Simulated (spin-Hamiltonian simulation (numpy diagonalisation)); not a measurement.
# Eu²⁺: spin levels against field

Levels of a spin Hamiltonian for Eu²⁺ with the field along z. Spin S = 7/2; g = 1.9957; D = 76.5 MHz.

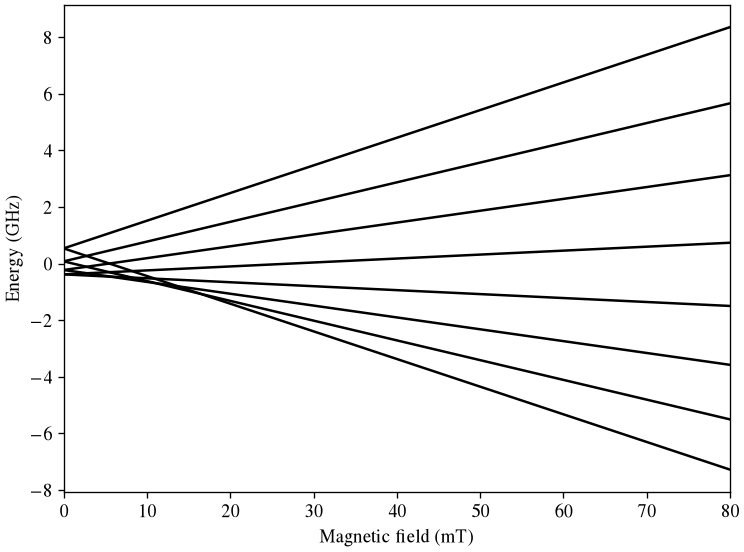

The diagram has 8 levels: 2S + 1 = 8 for the electron spin; the nucleus is left out. At zero field they fall into four groups between 0 and 918 MHz above the lowest. The splitting is the zero-field splitting of the electron spin. No allowed transition of 9.8 GHz occurs in this range of field. Several levels cross or nearly cross as the Zeeman energy overtakes the zero-field splitting.

Values given without a source come from calculations.
